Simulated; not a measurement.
## Geometry relaxation, with input and output: SiH₃Cl

The run: geometry relaxation of SiH₃Cl (molecule in a box, 5 atoms in the cell). Method and program: DFT PBE, scalar-relativistic, plane waves, PAW, no spin polarisation.

It belongs to a series of runs on one base structure; here: gas reference in a box. Figures and captions count atoms from 1; the log counts them from 0 in places.

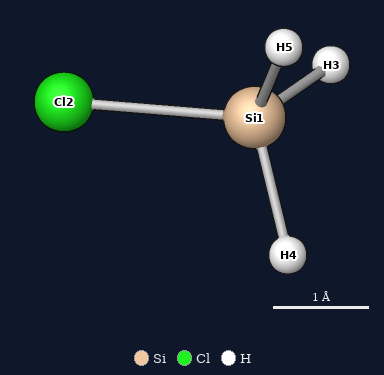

Figure 1. The structure as given in the input (ball-and-stick view of the molecule without its box, seen at a tilt; atoms are numbered from 1 in the order of the input). Bond lengths as drawn: Cl–Si 2.07 Å and H–Si 1.47 to 1.50 Å.

The input
```yaml
crystal:
  lattice:
    - [14.0, 0.0, 0.0]
    - [0.0, 14.5, 0.0]
    - [0.0, 0.0, 15.0]
  atoms:
    - { symbol: Si, position: [0.4462143193, 0.4882531058, 0.4886336491] }
    - { symbol: Cl, position: [0.5935829312, 0.495971086, 0.4926543196] }
    - { symbol: H, position: [0.417205608, 0.4194722269, 0.4223697875] }
    - { symbol: H, position: [0.4064170688, 0.5805277731, 0.4628984949] }
    - { symbol: H, position: [0.4075274361, 0.4615379965, 0.5776302125] }
  symmetry: { detect: false }
basis:
  ecutwfc: 420
kpoints:
  mp_grid: { grid: [1, 1, 1] }
hamiltonian:
  xc: pbe
scf:
  occupations: { method: gaussian, width: 0.005 }
output:
  forces: true
  eigenvalues: true
relax:
  adjacent_minimum: "off"
  f_tol: 0.01
  max_steps: 120
```

Machine: 4 threads of Arm Neoverse V2, 24 GiB of memory available, shared host.

Launched with:
```bash
dft run input.yaml --threads 4 --pin off --max-ram 11264MiB --backend cpu --events-out ev --progress --plain --runs-dir out
```

Output
```
Engine: dft, aarch64-unknown-linux-gnu
Pseudopotentials: kind: paw
Pseudopotential: Si, paw, valence charge 4, recommended cutoff 420 eV (normal), Si.paw
Pseudopotential: Cl, paw, valence charge 7, recommended cutoff 420 eV (normal), Cl.paw
Pseudopotential: H, paw, valence charge 1, recommended cutoff 420 eV (normal), H.paw
Functional definition: PBE
  parameter kappa = 0.804
  parameter beta = 0.06672455060314922
  exchange = pbe_x(kappa = kappa, mu = beta*pi^2/3)
  correlation = pbe_c(beta = beta)
Crystal: 5 atoms, lattice volume = 3045.000 Å³
Basis set: ecut = 420 eV, 59533 PW (Γ), exchange–correlation on 192×200×216 points (8 copies of the dense FFT grid, shifted against one another)
Bands: 12, of which v1, the nominal top of the filled ones, is band 7 counted from 1 (6 counted from 0)
Symmetry: 1 space group operations
k-points: 1
Non-local potential: Si, projectors of the file, l = 0: 2, l = 1: 2, l = 2: 2
Non-local potential: Cl, projectors of the file, l = 0: 2, l = 1: 2, l = 2: 2
Non-local potential: H, projectors of the file, l = 0: 2, l = 1: 1
PAW form: soft (Blöchl's): semilocal exchange-correlation on the pseudo side does not see the compensation charge
PAW one-centre angular grid: Si, 110 points (default); XC on 64 Gauss nodes
PAW one-centre angular grid: Cl, 110 points (default); XC on 64 Gauss nodes
PAW one-centre angular grid: H, 110 points (default); XC on 64 Gauss nodes
Initial density: superposition of atomic densities (neutral atoms: chi_scale 0, normalization atom), corrected by the library's trained network
Initial wavefunctions: pseudopotential atomic-orbital guess
Functional: x = pbe(κ = 0.804, μ = 0.2195149727645171), c = pbe(β = 0.06672455060314922)
SCF iter   1: F=—  HF=-1764.403264 eV  |F-HF|=—  |Δ(HF+E_count)|=         —  Δρ=4.26e-4  dr2=1.94e-2  ethr=1.77e-3  ⟨swp⟩=14.0  Hψ=133  notcnv=0
preconditioner: auto → Resta (q_TF=auto, 1.113 Å⁻¹)  ε∞=1.1  [insulator: Δε(μ)=6.469 eV  Ē_g=9.204 eV  σ=0.005 eV  W_gap=1.00  n_scr=80 (ndim 8)  ℏωp=2.3 eV  f_vac=0.932  D(μ)=0.00/eV (n_scr^D=0)  ε∞_Penn≈1.1  vacuum switching on, ρ_ref=6.1e-3 e/Å³]
SCF iter   2: F=—  HF=-1764.404504 eV  |F-HF|=—  |Δ(HF+E_count)|=   1.24e-3  Δρ=2.36e-4  dr2=2.15e-3  ethr=1.38e-4  ⟨swp⟩=7.0  Hψ=41  notcnv=0  defer=1
SCF iter   3: F=—  HF=-1764.405821 eV  |F-HF|=—  |Δ(HF+E_count)|=   1.32e-3  Δρ=8.07e-5  dr2=2.30e-4  ethr=1.53e-5  ⟨swp⟩=4.0  Hψ=26  notcnv=0  defer=1
SCF iter   4: F=—  HF=-1764.406944 eV  |F-HF|=—  |Δ(HF+E_count)|=   1.12e-3  Δρ=1.65e-5  dr2=8.18e-6  ethr=1.64e-6  ⟨swp⟩=7.0  Hψ=36  notcnv=0  defer=1
iter 5 did not close the SCF: its close was put off for the readings that it lacked (scf_convergence_deferred on its scf_iter line)
SCF iter   5: F=-1764.407032 eV  HF=-1764.407031 eV  |F-HF|=4.52e-7  |Δ(HF+E_count)|=   8.77e-5  Δρ=2.38e-6  dr2=1.78e-7  ethr=5.84e-8  ⟨swp⟩=5.0  Hψ=30  notcnv=0  defer=1
iter 6 did not close the SCF: its close was put off until two iterations running show no level that it waits for move by more than its bar (scf_convergence_deferred on its scf_iter line)
SCF iter   6: F=-1764.407032 eV  HF=-1764.407032 eV  |F-HF|=5.86e-8  |Δ(HF+E_count)|=   4.66e-7  Δρ=7.84e-7  dr2=1.67e-8  ethr=1.27e-9  ⟨swp⟩=18.0  Hψ=94  notcnv=0
iter 7 did not close the SCF: its close was put off until two iterations running show no level that it waits for move by more than its bar (scf_convergence_deferred on its scf_iter line)
SCF iter   7: F=-1764.407032 eV  HF=-1764.407032 eV  |F-HF|=6.53e-9  |Δ(HF+E_count)|=   5.81e-8  Δρ=1.91e-7  dr2=7.47e-10  ethr=1.20e-10  ⟨swp⟩=7.0  Hψ=62  notcnv=0
SCF iter   8: F=-1764.407032 eV  HF=-1764.407032 eV  |F-HF|=4.07e-10  |Δ(HF+E_count)|=   6.33e-9  Δρ=3.65e-8  dr2=3.55e-11  ethr=5.33e-12  ⟨swp⟩=5.0  Hψ=46  notcnv=0
SCF 1 converged in 8 iterations: F = -1764.407032 eV  dr2 = 3.55e-11
  greatest PAW one-centre occupation: 0.909 electrons in one spin orbital (limit 2), on the Cl atom at site 1 (counted from 0), in its partial waves of l = 0
relax step   1: F+E_penalty+E_count = -1764.40703189 eV  Δ(F+E_penalty+E_count) = +0.000e0 eV  max|allowed force component| = 4.424e-1 eV/Å  Δτ_max = 0.0000 Å  (8 SCF iters, dr2 threshold 2.50e-6 eV, accepted)
Initial density: handed on by an earlier stage of this run
Initial wavefunctions: those handed on with the density
iter 1 solved again at ethr=6.66e-5 eV; its pass at ethr=3.10e-3 eV (dr2=9.32e-3 eV) is discarded
SCF iter   1: F=—  HF=-1764.418946 eV  |F-HF|=—  |Δ(HF+E_count)|=         —  Δρ=5.34e-4  dr2=9.26e-3  ethr=6.66e-5  ⟨swp⟩=4.0  Hψ=65  notcnv=0  defer=1
preconditioner: auto → Resta (q_TF=auto, 1.113 Å⁻¹)  ε∞=1.1  [insulator: Δε(μ)=6.455 eV  Ē_g=9.186 eV  σ=0.005 eV  W_gap=1.00  n_scr=80 (ndim 8)  ℏωp=2.3 eV  f_vac=0.931  D(μ)=0.00/eV (n_scr^D=0)  ε∞_Penn≈1.1  vacuum switching on, ρ_ref=6.1e-3 e/Å³]
SCF iter   2: F=—  HF=-1764.416396 eV  |F-HF|=—  |Δ(HF+E_count)|=   2.55e-3  Δρ=2.23e-4  dr2=7.65e-4  ethr=6.62e-5  ⟨swp⟩=3.0  Hψ=30  notcnv=0  defer=1
SCF iter   3: F=—  HF=-1764.416461 eV  |F-HF|=—  |Δ(HF+E_count)|=   6.56e-5  Δρ=7.15e-5  dr2=7.08e-5  ethr=5.46e-6  ⟨swp⟩=5.0  Hψ=25  notcnv=0  defer=1
SCF iter   4: F=-1764.416495 eV  HF=-1764.416494 eV  |F-HF|=9.20e-7  |Δ(HF+E_count)|=   3.23e-5  Δρ=2.01e-5  dr2=8.35e-6  ethr=8.74e-8  ⟨swp⟩=18.0  Hψ=96  notcnv=0
SCF 2 converged in 4 iterations: F = -1764.416495 eV  dr2 = 8.35e-6
relax step   2: F+E_penalty+E_count = -1764.41649464 eV  Δ(F+E_penalty+E_count) = -9.463e-3 eV  max|allowed force component| = 1.254e-1 eV/Å  Δτ_max = 0.0345 Å  (4 SCF iters, dr2 threshold 1.22e-5 eV, accepted)
SCF iter   1: F=—  HF=-1764.417868 eV  |F-HF|=—  |Δ(HF+E_count)|=         —  Δρ=2.01e-4  dr2=1.37e-3  ethr=7.55e-5  ⟨swp⟩=4.0  Hψ=50  notcnv=0  defer=1
preconditioner: auto → Resta (q_TF=auto, 1.113 Å⁻¹)  ε∞=1.1  [insulator: Δε(μ)=6.378 eV  Ē_g=9.164 eV  σ=0.005 eV  W_gap=1.00  n_scr=80 (ndim 8)  ℏωp=2.3 eV  f_vac=0.932  D(μ)=0.00/eV (n_scr^D=0)  ε∞_Penn≈1.1  vacuum switching on, ρ_ref=6.1e-3 e/Å³]
SCF iter   2: F=—  HF=-1764.417494 eV  |F-HF|=—  |Δ(HF+E_count)|=   3.74e-4  Δρ=7.34e-5  dr2=1.07e-4  ethr=9.79e-6  ⟨swp⟩=4.0  Hψ=34  notcnv=0  defer=1
SCF iter   3: F=—  HF=-1764.417575 eV  |F-HF|=—  |Δ(HF+E_count)|=   8.08e-5  Δρ=3.40e-5  dr2=1.66e-5  ethr=7.62e-7  ⟨swp⟩=2.0  Hψ=20  notcnv=0  defer=1
SCF iter   4: F=—  HF=-1764.417578 eV  |F-HF|=—  |Δ(HF+E_count)|=   3.39e-6  Δρ=7.97e-6  dr2=1.00e-6  ethr=1.19e-7  ⟨swp⟩=2.0  Hψ=18  notcnv=0  defer=1
SCF iter   5: F=-1764.417579 eV  HF=-1764.417579 eV  |F-HF|=2.34e-8  |Δ(HF+E_count)|=   5.44e-7  Δρ=1.65e-6  dr2=5.94e-8  ethr=7.02e-9  ⟨swp⟩=16.0  Hψ=87  notcnv=0
SCF 3 converged in 5 iterations: F = -1764.417579 eV  dr2 = 5.94e-8
  greatest PAW one-centre occupation: 0.908 electrons in one spin orbital (limit 2), on the Cl atom at site 1 (counted from 0), in its partial waves of l = 0
relax step   3: F+E_penalty+E_count = -1764.41757886 eV  Δ(F+E_penalty+E_count) = -1.084e-3 eV  max|allowed force component| = 1.404e-1 eV/Å  Δτ_max = 0.0154 Å  (5 SCF iters, dr2 threshold 9.83e-7 eV, accepted)
SCF iter   1: F=—  HF=-1764.418107 eV  |F-HF|=—  |Δ(HF+E_count)|=         —  Δρ=6.59e-5  dr2=2.53e-4  ethr=6.18e-6  ⟨swp⟩=4.0  Hψ=44  notcnv=0  defer=1
preconditioner: auto → Resta (q_TF=auto, 1.113 Å⁻¹)  ε∞=1.1  [insulator: Δε(μ)=6.401 eV  Ē_g=9.184 eV  σ=0.005 eV  W_gap=1.00  n_scr=80 (ndim 8)  ℏωp=2.3 eV  f_vac=0.932  D(μ)=0.00/eV (n_scr^D=0)  ε∞_Penn≈1.1  vacuum switching on, ρ_ref=6.1e-3 e/Å³]
SCF iter   2: F=—  HF=-1764.418108 eV  |F-HF|=—  |Δ(HF+E_count)|=   6.08e-7  Δρ=2.75e-5  dr2=2.84e-5  ethr=1.81e-6  ⟨swp⟩=3.0  Hψ=34  notcnv=0  defer=1
SCF iter   3: F=—  HF=-1764.418102 eV  |F-HF|=—  |Δ(HF+E_count)|=   6.31e-6  Δρ=1.17e-5  dr2=2.80e-6  ethr=2.03e-7  ⟨swp⟩=2.0  Hψ=16  notcnv=0  defer=1
SCF iter   4: F=-1764.418102 eV  HF=-1764.418102 eV  |F-HF|=3.57e-8  |Δ(HF+E_count)|=   9.18e-8  Δρ=2.29e-6  dr2=9.62e-8  ethr=1.13e-8  ⟨swp⟩=13.0  Hψ=77  notcnv=0
SCF 4 converged in 4 iterations: F = -1764.418102 eV  dr2 = 9.62e-8
relax step   4: F+E_penalty+E_count = -1764.41810191 eV  Δ(F+E_penalty+E_count) = -5.230e-4 eV  max|allowed force component| = 2.379e-2 eV/Å  Δτ_max = 0.0045 Å  (4 SCF iters, dr2 threshold 1.58e-6 eV, accepted)
SCF iter   1: F=—  HF=-1764.418017 eV  |F-HF|=—  |Δ(HF+E_count)|=         —  Δρ=1.18e-5  dr2=7.90e-6  ethr=8.47e-7  ⟨swp⟩=3.0  Hψ=41  notcnv=0  defer=1
preconditioner: auto → Resta (q_TF=auto, 1.113 Å⁻¹)  ε∞=1.1  [insulator: Δε(μ)=6.412 eV  Ē_g=9.187 eV  σ=0.005 eV  W_gap=1.00  n_scr=80 (ndim 8)  ℏωp=2.3 eV  f_vac=0.932  D(μ)=0.00/eV (n_scr^D=0)  ε∞_Penn≈1.1  vacuum switching on, ρ_ref=6.1e-3 e/Å³]
SCF iter   2: F=—  HF=-1764.418119 eV  |F-HF|=—  |Δ(HF+E_count)|=   1.02e-4  Δρ=6.64e-6  dr2=1.27e-6  ethr=5.65e-8  ⟨swp⟩=2.0  Hψ=25  notcnv=0  defer=1
SCF iter   3: F=—  HF=-1764.418119 eV  |F-HF|=—  |Δ(HF+E_count)|=   3.82e-8  Δρ=2.88e-6  dr2=1.86e-7  ethr=9.05e-9  ⟨swp⟩=2.0  Hψ=17  notcnv=0  defer=1
SCF iter   4: F=-1764.418119 eV  HF=-1764.418119 eV  |F-HF|=1.84e-8  |Δ(HF+E_count)|=   7.12e-8  Δρ=9.85e-7  dr2=2.55e-8  ethr=7.14e-10  ⟨swp⟩=11.0  Hψ=71  notcnv=0
SCF 5 converged in 4 iterations: F = -1764.418119 eV  dr2 = 2.55e-8
relax step   5: F+E_penalty+E_count = -1764.41811944 eV  Δ(F+E_penalty+E_count) = -1.753e-5 eV  max|allowed force component| = 5.305e-4 eV/Å  Δτ_max = 0.0009 Å  (4 SCF iters, accepted)
```

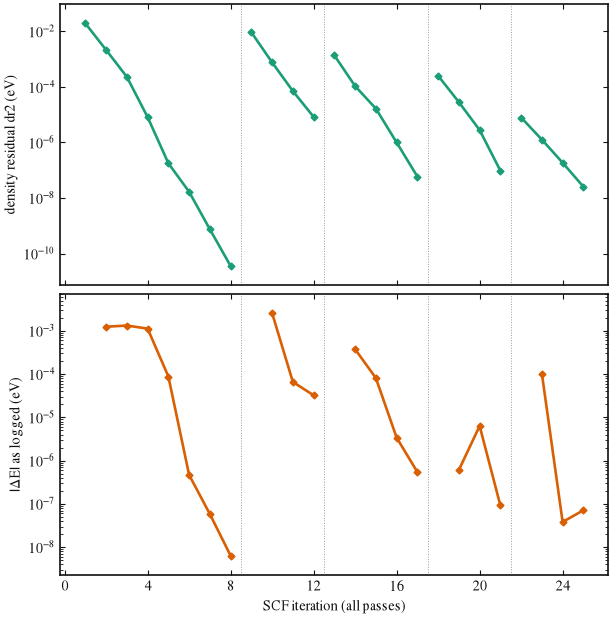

Figure 2. Convergence of the self-consistent field: density residual dr2 and size of the energy change against the SCF iteration. The dotted lines part the SCF passes of the relaxation: geometry steps, rejected trials and re-solves on a re-selected basis. The 5 passes take 4 to 8 iterations each, 25 in all.

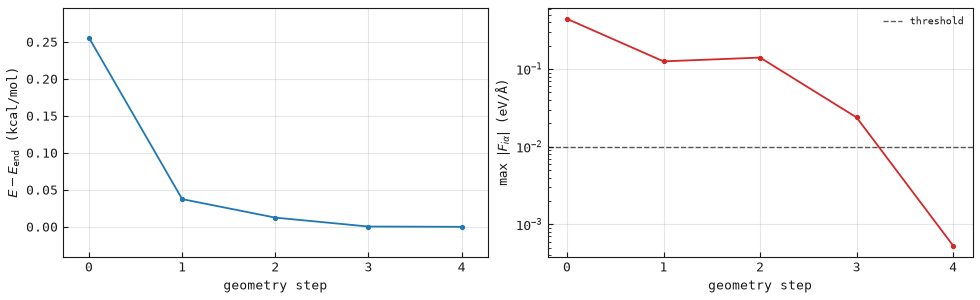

Figure 3. Progress of the relaxation, step by step (the first geometry is step 0 here and step 1 in the log).

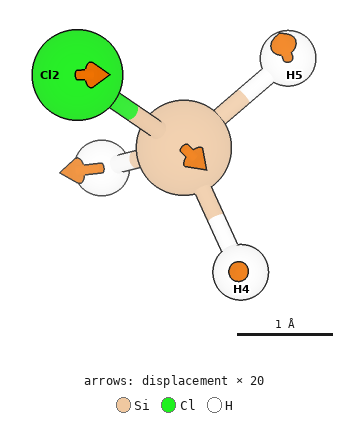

Figure 4. The starting structure with the displacements as orange arrows, magnified 20 times (ball-and-stick view of the molecule without its box, seen at a tilt). The two geometries are laid on each other by the best rigid fit. The atom that moves furthest after the best rigid fit is H3 (0.027 Å). Largest moves by element: H 0.027 Å, Cl 0.021 Å, Si 0.020 Å. Distances before and after: Si1–H3 1.465 → 1.489 Å, Si1–H4 1.500 → 1.489 Å. Among the angles that change: Cl2–Si1–H5 110.5° → 108.5°. The energy falls by 0.26 kcal/mol in 4 geometry steps. The largest force component goes from 0.44 to 0.00053 eV/Å. (Atoms are counted from 1 in the order of the input.)

```
SCF converged after 4 iterations
Free energy (F): -1764.418119 eV
Harris-Foulkes:  -1764.418119 eV  (|F-HF|=1.84e-8)
Internal energy: -1764.418119 eV  (E = F + TS)
E sigma→0 (E₀):  -1764.418119 eV
Fermi energy:    -4.317957 eV
--- Per-component energies (eV) ---
  E_band       = -154.084627
  E_kinetic    = 241.613545
  E_local      = -1475.954030  (includes V_loc(G=0)·N_el)
  E_nonlocal   = 58.854174
  E_hartree    = 612.308632
  E_xc         = -188.104619
  E_vxc        = -201.788576  (∫ρ·V_xc dr)
  E_paw        = -1173.771338  (= ΣΔE_a)
  E_vpaw       = -1.423708  (= ΣTr[D̂ρ^β])
  E_aug_tail   = -0.003672  (compensation charges beyond the density's cutoff)
  E_ewald      = 160.639189
  E_smearing   = -0.000000  (= −TS)
  E_closure    = -0.000000  (closes the sum)
  Σ components = -1764.418119   (vs F -1764.418119, Δ=0.00e0)
--- Forces (eV/Å), atoms counted from 1 ---
  atom   1  Si     0.00050439     0.00010554     0.00006054
  atom   2  Cl     0.00004015     0.00000509     0.00001959
  atom   3  H     -0.00030443    -0.00013616    -0.00010112
  atom   4  H     -0.00018755     0.00003412    -0.00006117
  atom   5  H     -0.00018311    -0.00005299     0.00006082
  max |Σ_I F_I| component: 1.31e-4 eV/Å
--- Band table (eV) ---
  k-point 0: bands = ["-20.5908", "-13.4605", "-9.5448", "-9.1981", "-9.1981", "-7.5250", "-7.5250", "-1.1109", "-0.4786", "0.0944", "0.1143", "0.2818"]
--- Relaxed structure (5 steps of the walk, 5 accepted, 0 SCFs on fresh bases) ---
  F+E_penalty+E_count = -1764.41811944 eV   max|allowed force component| = 5.305e-4 eV/Å
  atoms:
    - { symbol: Si, position: [0.4448848997499107, 0.48869235853882825, 0.4885332553608093] }
    - { symbol: Cl, position: [0.5923095090265176, 0.4959773582810473, 0.4933460104016397] }
    - { symbol: H, position: [0.41738451663633896, 0.4183073059750509, 0.4209928174615987] }
    - { symbol: H, position: [0.40718725410959294, 0.5809825254264741, 0.4629827754244957] }
    - { symbol: H, position: [0.4091811838776397, 0.4618026400785996, 0.5783316049514566] }
```

Trajectory as extended XYZ (Å, eV, eV/Å), 5 frames, from step=1 to step=5
```
5
Lattice="14.0000 0.0000 0.0000 0.0000 14.5000 0.0000 0.0000 0.0000 15.0000" Properties=species:S:1:pos:R:3:forces:R:3 step=1 energy=-1764.40703
Si    6.2470    7.0797    7.3295   -0.1753   0.4424   0.2231
Cl    8.3102    7.1916    7.3898   -0.0564  -0.0150   0.0267
H     5.8409    6.0823    6.3355   -0.0335  -0.3117  -0.3052
H     5.6898    8.4177    6.9435    0.1368  -0.1242   0.0476
H     5.7054    6.6923    8.6645    0.1284   0.0085   0.0077
5
Lattice="14.0000 0.0000 0.0000 0.0000 14.5000 0.0000 0.0000 0.0000 15.0000" Properties=species:S:1:pos:R:3:forces:R:3 step=2 energy=-1764.41649
Si    6.2216    7.0844    7.3247    0.0181   0.1254   0.1196
Cl    8.2819    7.1888    7.4014    0.0905   0.0081  -0.0065
H     5.8506    6.0651    6.3147   -0.0662  -0.0667  -0.0706
H     5.7029    8.4309    6.9423   -0.0098  -0.0787   0.0151
H     5.7362    6.6944    8.6797   -0.0333   0.0117  -0.0575
5
Lattice="14.0000 0.0000 0.0000 0.0000 14.5000 0.0000 0.0000 0.0000 15.0000" Properties=species:S:1:pos:R:3:forces:R:3 step=3 energy=-1764.41758
Si    6.2249    7.0859    7.3281    0.1404   0.0083   0.0013
Cl    8.2970    7.1916    7.4002   -0.1276  -0.0057  -0.0036
H     5.8433    6.0655    6.3144   -0.0050  -0.0049  -0.0024
H     5.6999    8.4245    6.9444   -0.0033   0.0043  -0.0001
H     5.7281    6.6961    8.6757   -0.0044  -0.0020   0.0049
5
Lattice="14.0000 0.0000 0.0000 0.0000 14.5000 0.0000 0.0000 0.0000 15.0000" Properties=species:S:1:pos:R:3:forces:R:3 step=4 energy=-1764.41810
Si    6.2275    7.0857    7.3279    0.0238   0.0138   0.0086
Cl    8.2926    7.1916    7.4000   -0.0155  -0.0010  -0.0003
H     5.8439    6.0655    6.3149   -0.0056  -0.0079  -0.0074
H     5.7007    8.4246    6.9447   -0.0009  -0.0043   0.0005
H     5.7286    6.6961    8.6753   -0.0018  -0.0006  -0.0013
5
Lattice="14.0000 0.0000 0.0000 0.0000 14.5000 0.0000 0.0000 0.0000 15.0000" Properties=species:S:1:pos:R:3:forces:R:3 step=5 energy=-1764.41812
Si    6.2284    7.0860    7.3280    0.0005   0.0001   0.0001
Cl    8.2923    7.1917    7.4002    0.0000   0.0000   0.0000
H     5.8434    6.0655    6.3149   -0.0003  -0.0001  -0.0001
H     5.7006    8.4242    6.9447   -0.0002   0.0000  -0.0001
H     5.7285    6.6961    8.6750   -0.0002  -0.0001   0.0001
```

Summary

```csv
quantity,value
outcome,converged
electrons treated,14
free energy,−1764.4181 eV
Fermi energy,−4.318 eV
gap on the k-point mesh,6.41 eV
final volume,3045.00 Å³
largest force (length of the vector) at the end,0.001 eV/Å
wall time,11 s (CPU time 40 s)
peak memory,1.3 GiB
```
